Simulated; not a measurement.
## BNH5Cl: molecular dynamics (part 1 of 3)

System: BNH5Cl.
Method: RHF/def2-SVP.

It belongs to a series of runs on one base structure; here: dynamics from the highest image of the converged band.

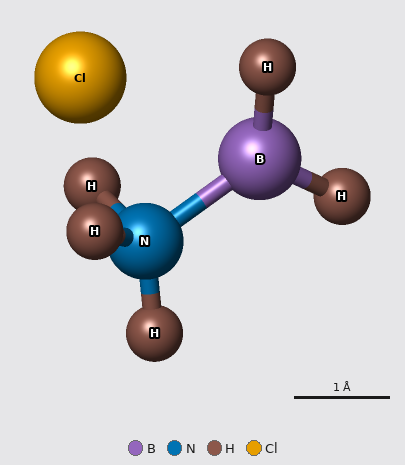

**Figure 1.** The starting structure (ball-and-stick view, seen at a tilt).

## Input file
```yaml
crystal:
  periodic: [false, false, false]
  atoms:
    - { symbol: B, position_ang: [0.007081, -0.120999, 0.24815] }
    - { symbol: "N", position_ang: [-0.016124, 0.13396, 1.722863] }
    - { symbol: H, position_ang: [-0.807666, -0.217765, 2.233836] }
    - { symbol: H, position_ang: [0.83995, -0.013544, 2.229605] }
    - { symbol: H, position_ang: [1.067131, -0.160229, -0.286436] }
    - { symbol: H, position_ang: [-1.020525, -0.412189, -0.271803] }
    - { symbol: Cl, position_ang: [-0.328963, 2.647223, 0.590843] }
    - { symbol: H, position_ang: [-0.161384, 1.305843, 1.529043] }
basis:
  gaussian: { orbitals: def2-SVP }
hamiltonian:
  xc: hf
md:
  timestep: 0.5
  n_steps: 200
  ensemble: nve
  temperature: 300.0
  initial_velocities: maxwell_boltzmann
  seed: 4033
```

Launched with:
```bash
dft run input.yaml --threads 1 --pin off --max-ram 2048MiB --backend cpu --events-out ev --progress --plain --runs-dir out
```

## Log
```
Engine: dft, aarch64-unknown-linux-gnu
Functional definition: HF
  exchange = exact_x
  correlation = 0
770 factors; integrals over basis functions are off by at most 3.3e-4 eV
mean field evaluation 1: about -14728.7769 eV, gradient 2.4e1 eV
mean field evaluation 2: about -14728.8606 eV, gradient 2.4e1 eV
mean field evaluation 4: about -14730.5522 eV, gradient 2.2e0 eV
mean field evaluation 8: about -14730.5723 eV, gradient 1.3e-1 eV
mean field -14730.57244090 eV, -541.3385524626 hartree, gradient 1.8e-5 eV, S^2 0.000000; 0 other end points of the search recorded, 0 dependent functions left out
the calculation of the forces begins
reference -14730.57244090 eV, -541.3385524626 hartree; 17, 17 occupied and 54, 54 virtual orbitals, 770 factors
md step     0: t =     0.00 fs  T =   300.0 K  F+E_penalty+E_count = -14730.57244090 eV  E_kin = 0.232668 eV  conserved = -14730.33977291 eV  (38 SCF iters)
these checks for a lower state are left out or cut short: starts, cluster_reference, orbital_swaps, neighbouring_geometries, increment
770 factors; integrals over basis functions are off by at most 3.3e-4 eV
mean field evaluation 16: about -14730.4528 eV, gradient 3.3e-3 eV
mean field -14730.56741599 eV, -541.3383678005 hartree, gradient 2.4e-5 eV, S^2 0.000000; 0 other end points of the search recorded, 0 dependent functions left out
the calculation of the forces begins
reference -14730.56741599 eV, -541.3383678005 hartree; 17, 17 occupied and 54, 54 virtual orbitals, 770 factors
md step     1: t =     0.50 fs  T =   293.6 K  F+E_penalty+E_count = -14730.56741599 eV  E_kin = 0.227727 eV  conserved = -14730.33968872 eV  (36 SCF iters)
[... from here on the SCF iterations and repeated set-up lines of each step are left out, up to the last step ...]
md step     2: t =     1.00 fs  T =   275.9 K  F+E_penalty+E_count = -14730.55346917 eV  E_kin = 0.213981 eV  conserved = -14730.33948795 eV  (36 SCF iters)
md step     3: t =     1.50 fs  T =   250.7 K  F+E_penalty+E_count = -14730.53368123 eV  E_kin = 0.194433 eV  conserved = -14730.33924818 eV  (36 SCF iters)
md step     4: t =     2.00 fs  T =   222.7 K  F+E_penalty+E_count = -14730.51174886 eV  E_kin = 0.172690 eV  conserved = -14730.33905902 eV  (25 SCF iters)
md step     5: t =     2.50 fs  T =   195.5 K  F+E_penalty+E_count = -14730.49061973 eV  E_kin = 0.151647 eV  conserved = -14730.33897233 eV  (26 SCF iters)
md step     6: t =     3.00 fs  T =   171.1 K  F+E_penalty+E_count = -14730.47169439 eV  E_kin = 0.132718 eV  conserved = -14730.33897625 eV  (26 SCF iters)
md step     7: t =     3.50 fs  T =   149.5 K  F+E_penalty+E_count = -14730.45498547 eV  E_kin = 0.115974 eV  conserved = -14730.33901169 eV  (27 SCF iters)
md step     8: t =     4.00 fs  T =   130.2 K  F+E_penalty+E_count = -14730.43999851 eV  E_kin = 0.100983 eV  conserved = -14730.33901579 eV  (27 SCF iters)
md step     9: t =     4.50 fs  T =   113.1 K  F+E_penalty+E_count = -14730.42669049 eV  E_kin = 0.087732 eV  conserved = -14730.33895881 eV  (27 SCF iters)
md step    10: t =     5.00 fs  T =    99.4 K  F+E_penalty+E_count = -14730.41594239 eV  E_kin = 0.077089 eV  conserved = -14730.33885377 eV  (27 SCF iters)
md step    11: t =     5.50 fs  T =    91.1 K  F+E_penalty+E_count = -14730.40937809 eV  E_kin = 0.070636 eV  conserved = -14730.33874206 eV  (27 SCF iters)
md step    12: t =     6.00 fs  T =    90.3 K  F+E_penalty+E_count = -14730.40873104 eV  E_kin = 0.070061 eV  conserved = -14730.33867043 eV  (27 SCF iters)
md step    13: t =     6.50 fs  T =    98.6 K  F+E_penalty+E_count = -14730.41511043 eV  E_kin = 0.076439 eV  conserved = -14730.33867181 eV  (27 SCF iters)
md step    14: t =     7.00 fs  T =   115.7 K  F+E_penalty+E_count = -14730.42847495 eV  E_kin = 0.089721 eV  conserved = -14730.33875429 eV  (27 SCF iters)
md step    15: t =     7.50 fs  T =   140.0 K  F+E_penalty+E_count = -14730.44749693 eV  E_kin = 0.108598 eV  conserved = -14730.33889848 eV  (27 SCF iters)
md step    16: t =     8.00 fs  T =   168.7 K  F+E_penalty+E_count = -14730.46986769 eV  E_kin = 0.130806 eV  conserved = -14730.33906132 eV  (35 SCF iters)
md step    17: t =     8.50 fs  T =   198.3 K  F+E_penalty+E_count = -14730.49297448 eV  E_kin = 0.153786 eV  conserved = -14730.33918845 eV  (36 SCF iters)
md step    18: t =     9.00 fs  T =   226.3 K  F+E_penalty+E_count = -14730.51475023 eV  E_kin = 0.175516 eV  conserved = -14730.33923386 eV  (35 SCF iters)
md step    19: t =     9.50 fs  T =   251.7 K  F+E_penalty+E_count = -14730.53438339 eV  E_kin = 0.195201 eV  conserved = -14730.33918213 eV  (36 SCF iters)
md step    20: t =    10.00 fs  T =   275.3 K  F+E_penalty+E_count = -14730.55254940 eV  E_kin = 0.213489 eV  conserved = -14730.33906071 eV  (35 SCF iters)
md step    21: t =    10.50 fs  T =   299.2 K  F+E_penalty+E_count = -14730.57099220 eV  E_kin = 0.232063 eV  conserved = -14730.33892926 eV  (34 SCF iters)
md step    22: t =    11.00 fs  T =   325.9 K  F+E_penalty+E_count = -14730.59163283 eV  E_kin = 0.252786 eV  conserved = -14730.33884666 eV  (33 SCF iters)
md step    23: t =    11.50 fs  T =   357.0 K  F+E_penalty+E_count = -14730.61570241 eV  E_kin = 0.276864 eV  conserved = -14730.33883884 eV  (33 SCF iters)
md step    24: t =    12.00 fs  T =   392.6 K  F+E_penalty+E_count = -14730.64337905 eV  E_kin = 0.304485 eV  conserved = -14730.33889445 eV  (36 SCF iters)
md step    25: t =    12.50 fs  T =   431.9 K  F+E_penalty+E_count = -14730.67398872 eV  E_kin = 0.334993 eV  conserved = -14730.33899615 eV  (32 SCF iters)
md step    26: t =    13.00 fs  T =   473.4 K  F+E_penalty+E_count = -14730.70631907 eV  E_kin = 0.367160 eV  conserved = -14730.33915932 eV  (32 SCF iters)
md step    27: t =    13.50 fs  T =   514.5 K  F+E_penalty+E_count = -14730.73846773 eV  E_kin = 0.399023 eV  conserved = -14730.33944438 eV  (32 SCF iters)
md step    28: t =    14.00 fs  T =   550.8 K  F+E_penalty+E_count = -14730.76706636 eV  E_kin = 0.427156 eV  conserved = -14730.33991038 eV  (32 SCF iters)
md step    29: t =    14.50 fs  T =   575.1 K  F+E_penalty+E_count = -14730.78654746 eV  E_kin = 0.446029 eV  conserved = -14730.34051835 eV  (32 SCF iters)
md step    30: t =    15.00 fs  T =   578.7 K  F+E_penalty+E_count = -14730.78985838 eV  E_kin = 0.448828 eV  conserved = -14730.34103055 eV  (32 SCF iters)
md step    31: t =    15.50 fs  T =   555.7 K  F+E_penalty+E_count = -14730.77199670 eV  E_kin = 0.430975 eV  conserved = -14730.34102136 eV  (33 SCF iters)
md step    32: t =    16.00 fs  T =   510.4 K  F+E_penalty+E_count = -14730.73597758 eV  E_kin = 0.395831 eV  conserved = -14730.34014665 eV  (33 SCF iters)
md step    33: t =    16.50 fs  T =   462.3 K  F+E_penalty+E_count = -14730.69716754 eV  E_kin = 0.358549 eV  conserved = -14730.33861882 eV  (33 SCF iters)
md step    34: t =    17.00 fs  T =   441.0 K  F+E_penalty+E_count = -14730.67939734 eV  E_kin = 0.342007 eV  conserved = -14730.33739045 eV  (34 SCF iters)
md step    35: t =    17.50 fs  T =   468.7 K  F+E_penalty+E_count = -14730.70095861 eV  E_kin = 0.363481 eV  conserved = -14730.33747784 eV  (33 SCF iters)
md step    36: t =    18.00 fs  T =   543.4 K  F+E_penalty+E_count = -14730.76032911 eV  E_kin = 0.421407 eV  conserved = -14730.33892219 eV  (33 SCF iters)
md step    37: t =    18.50 fs  T =   638.3 K  F+E_penalty+E_count = -14730.83572997 eV  E_kin = 0.495003 eV  conserved = -14730.34072686 eV  (33 SCF iters)
md step    38: t =    19.00 fs  T =   718.8 K  F+E_penalty+E_count = -14730.89934079 eV  E_kin = 0.557481 eV  conserved = -14730.34185993 eV  (32 SCF iters)
md step    39: t =    19.50 fs  T =   761.5 K  F+E_penalty+E_count = -14730.93256177 eV  E_kin = 0.590555 eV  conserved = -14730.34200718 eV  (33 SCF iters)
md step    40: t =    20.00 fs  T =   760.7 K  F+E_penalty+E_count = -14730.93143125 eV  E_kin = 0.589980 eV  conserved = -14730.34145150 eV  (33 SCF iters)
md step    41: t =    20.50 fs  T =   725.3 K  F+E_penalty+E_count = -14730.90313213 eV  E_kin = 0.562523 eV  conserved = -14730.34060901 eV  (33 SCF iters)
md step    42: t =    21.00 fs  T =   670.8 K  F+E_penalty+E_count = -14730.85997283 eV  E_kin = 0.520216 eV  conserved = -14730.33975646 eV  (34 SCF iters)
md step    43: t =    21.50 fs  T =   613.8 K  F+E_penalty+E_count = -14730.81502294 eV  E_kin = 0.476007 eV  conserved = -14730.33901604 eV  (34 SCF iters)
md step    44: t =    22.00 fs  T =   569.3 K  F+E_penalty+E_count = -14730.77995239 eV  E_kin = 0.441515 eV  conserved = -14730.33843733 eV  (34 SCF iters)
md step    45: t =    22.50 fs  T =   549.2 K  F+E_penalty+E_count = -14730.76400619 eV  E_kin = 0.425940 eV  conserved = -14730.33806587 eV  (34 SCF iters)
md step    46: t =    23.00 fs  T =   561.1 K  F+E_penalty+E_count = -14730.77313014 eV  E_kin = 0.435164 eV  conserved = -14730.33796636 eV  (27 SCF iters)
md step    47: t =    23.50 fs  T =   606.9 K  F+E_penalty+E_count = -14730.80889358 eV  E_kin = 0.470682 eV  conserved = -14730.33821191 eV  (35 SCF iters)
md step    48: t =    24.00 fs  T =   681.5 K  F+E_penalty+E_count = -14730.86737251 eV  E_kin = 0.528519 eV  conserved = -14730.33885339 eV  (33 SCF iters)
md step    49: t =    24.50 fs  T =   771.9 K  F+E_penalty+E_count = -14730.93849202 eV  E_kin = 0.598623 eV  conserved = -14730.33986863 eV  (33 SCF iters)
md step    50: t =    25.00 fs  T =   858.1 K  F+E_penalty+E_count = -14731.00662774 eV  E_kin = 0.665538 eV  conserved = -14730.34109014 eV  (33 SCF iters)
md step    51: t =    25.50 fs  T =   917.3 K  F+E_penalty+E_count = -14731.05353281 eV  E_kin = 0.711400 eV  conserved = -14730.34213317 eV  (32 SCF iters)
md step    52: t =    26.00 fs  T =   931.0 K  F+E_penalty+E_count = -14731.06449439 eV  E_kin = 0.722077 eV  conserved = -14730.34241727 eV  (32 SCF iters)
md step    53: t =    26.50 fs  T =   896.9 K  F+E_penalty+E_count = -14731.03703990 eV  E_kin = 0.695600 eV  conserved = -14730.34143964 eV  (32 SCF iters)
md step    54: t =    27.00 fs  T =   836.1 K  F+E_penalty+E_count = -14730.98776659 eV  E_kin = 0.648429 eV  conserved = -14730.33933785 eV  (32 SCF iters)
md step    55: t =    27.50 fs  T =   789.1 K  F+E_penalty+E_count = -14730.94923930 eV  E_kin = 0.611980 eV  conserved = -14730.33725909 eV  (33 SCF iters)
md step    56: t =    28.00 fs  T =   794.2 K  F+E_penalty+E_count = -14730.95262167 eV  E_kin = 0.615913 eV  conserved = -14730.33670853 eV  (33 SCF iters)
md step    57: t =    28.50 fs  T =   861.2 K  F+E_penalty+E_count = -14731.00605659 eV  E_kin = 0.667929 eV  conserved = -14730.33812791 eV  (32 SCF iters)
md step    58: t =    29.00 fs  T =   964.4 K  F+E_penalty+E_count = -14731.08839583 eV  E_kin = 0.747958 eV  conserved = -14730.34043831 eV  (32 SCF iters)
md step    59: t =    29.50 fs  T =  1060.2 K  F+E_penalty+E_count = -14731.16445446 eV  E_kin = 0.822278 eV  conserved = -14730.34217613 eV  (32 SCF iters)
md step    60: t =    30.00 fs  T =  1113.8 K  F+E_penalty+E_count = -14731.20646934 eV  E_kin = 0.863807 eV  conserved = -14730.34266247 eV  (32 SCF iters)
md step    61: t =    30.50 fs  T =  1112.7 K  F+E_penalty+E_count = -14731.20506361 eV  E_kin = 0.862980 eV  conserved = -14730.34208396 eV  (33 SCF iters)
md step    62: t =    31.00 fs  T =  1065.7 K  F+E_penalty+E_count = -14731.16746992 eV  E_kin = 0.826501 eV  conserved = -14730.34096853 eV  (33 SCF iters)
md step    63: t =    31.50 fs  T =   993.1 K  F+E_penalty+E_count = -14731.10997844 eV  E_kin = 0.770194 eV  conserved = -14730.33978456 eV  (34 SCF iters)
md step    64: t =    32.00 fs  T =   917.9 K  F+E_penalty+E_count = -14731.05070299 eV  E_kin = 0.711890 eV  conserved = -14730.33881296 eV  (34 SCF iters)
md step    65: t =    32.50 fs  T =   859.7 K  F+E_penalty+E_count = -14731.00489627 eV  E_kin = 0.666714 eV  conserved = -14730.33818274 eV  (34 SCF iters)
md step    66: t =    33.00 fs  T =   831.3 K  F+E_penalty+E_count = -14730.98262691 eV  E_kin = 0.644700 eV  conserved = -14730.33792663 eV  (27 SCF iters)
md step    67: t =    33.50 fs  T =   838.1 K  F+E_penalty+E_count = -14730.98804574 eV  E_kin = 0.650020 eV  conserved = -14730.33802580 eV  (26 SCF iters)
md step    68: t =    34.00 fs  T =   878.3 K  F+E_penalty+E_count = -14731.01957993 eV  E_kin = 0.681144 eV  conserved = -14730.33843622 eV  (27 SCF iters)
md step    69: t =    34.50 fs  T =   943.2 K  F+E_penalty+E_count = -14731.07064597 eV  E_kin = 0.731546 eV  conserved = -14730.33910038 eV  (35 SCF iters)
md step    70: t =    35.00 fs  T =  1019.6 K  F+E_penalty+E_count = -14731.13067076 eV  E_kin = 0.790724 eV  conserved = -14730.33994713 eV  (37 SCF iters)
md step    71: t =    35.50 fs  T =  1090.2 K  F+E_penalty+E_count = -14731.18641142 eV  E_kin = 0.845542 eV  conserved = -14730.34086953 eV  (37 SCF iters)
md step    72: t =    36.00 fs  T =  1137.6 K  F+E_penalty+E_count = -14731.22390645 eV  E_kin = 0.882239 eV  conserved = -14730.34166787 eV  (36 SCF iters)
md step    73: t =    36.50 fs  T =  1147.3 K  F+E_penalty+E_count = -14731.23181583 eV  E_kin = 0.889818 eV  conserved = -14730.34199772 eV  (36 SCF iters)
md step    74: t =    37.00 fs  T =  1115.6 K  F+E_penalty+E_count = -14731.20669856 eV  E_kin = 0.865248 eV  conserved = -14730.34145011 eV  (36 SCF iters)
md step    75: t =    37.50 fs  T =  1055.7 K  F+E_penalty+E_count = -14731.15870223 eV  E_kin = 0.818794 eV  conserved = -14730.33990809 eV  (36 SCF iters)
md step    76: t =    38.00 fs  T =   998.4 K  F+E_penalty+E_count = -14731.11234940 eV  E_kin = 0.774337 eV  conserved = -14730.33801194 eV  (37 SCF iters)
md step    77: t =    38.50 fs  T =   979.1 K  F+E_penalty+E_count = -14731.09636806 eV  E_kin = 0.759346 eV  conserved = -14730.33702216 eV  (36 SCF iters)
md step    78: t =    39.00 fs  T =  1015.5 K  F+E_penalty+E_count = -14731.12536579 eV  E_kin = 0.787620 eV  conserved = -14730.33774594 eV  (36 SCF iters)
md step    79: t =    39.50 fs  T =  1094.5 K  F+E_penalty+E_count = -14731.18849450 eV  E_kin = 0.848847 eV  conserved = -14730.33964786 eV  (36 SCF iters)
md step    80: t =    40.00 fs  T =  1180.6 K  F+E_penalty+E_count = -14731.25703201 eV  E_kin = 0.915624 eV  conserved = -14730.34140822 eV  (36 SCF iters)
md step    81: t =    40.50 fs  T =  1239.5 K  F+E_penalty+E_count = -14731.30341285 eV  E_kin = 0.961273 eV  conserved = -14730.34213939 eV  (36 SCF iters)
md step    82: t =    41.00 fs  T =  1254.5 K  F+E_penalty+E_count = -14731.31476635 eV  E_kin = 0.972929 eV  conserved = -14730.34183687 eV  (36 SCF iters)
md step    83: t =    41.50 fs  T =  1228.7 K  F+E_penalty+E_count = -14731.29392433 eV  E_kin = 0.952946 eV  conserved = -14730.34097860 eV  (36 SCF iters)
md step    84: t =    42.00 fs  T =  1177.0 K  F+E_penalty+E_count = -14731.25285373 eV  E_kin = 0.912818 eV  conserved = -14730.34003620 eV  (37 SCF iters)
md step    85: t =    42.50 fs  T =  1117.0 K  F+E_penalty+E_count = -14731.20557654 eV  E_kin = 0.866306 eV  conserved = -14730.33927026 eV  (36 SCF iters)
md step    86: t =    43.00 fs  T =  1064.0 K  F+E_penalty+E_count = -14731.16395196 eV  E_kin = 0.825206 eV  conserved = -14730.33874641 eV  (36 SCF iters)
md step    87: t =    43.50 fs  T =  1028.9 K  F+E_penalty+E_count = -14731.13636106 eV  E_kin = 0.797935 eV  conserved = -14730.33842593 eV  (27 SCF iters)
md step    88: t =    44.00 fs  T =  1018.3 K  F+E_penalty+E_count = -14731.12801162 eV  E_kin = 0.789741 eV  conserved = -14730.33827110 eV  (27 SCF iters)
md step    89: t =    44.50 fs  T =  1035.6 K  F+E_penalty+E_count = -14731.14142290 eV  E_kin = 0.803139 eV  conserved = -14730.33828426 eV  (26 SCF iters)
md step    90: t =    45.00 fs  T =  1080.1 K  F+E_penalty+E_count = -14731.17624278 eV  E_kin = 0.837695 eV  conserved = -14730.33854813 eV  (35 SCF iters)
md step    91: t =    45.50 fs  T =  1146.2 K  F+E_penalty+E_count = -14731.22811747 eV  E_kin = 0.888967 eV  conserved = -14730.33915066 eV  (37 SCF iters)
```

Run time: the run behind this (8 atoms in its input) took 2.7 min of wall time on one thread of Arm Neoverse V1, with a peak memory of 0.12 GiB. The host was shared, so the time is rough. The program was a development build.
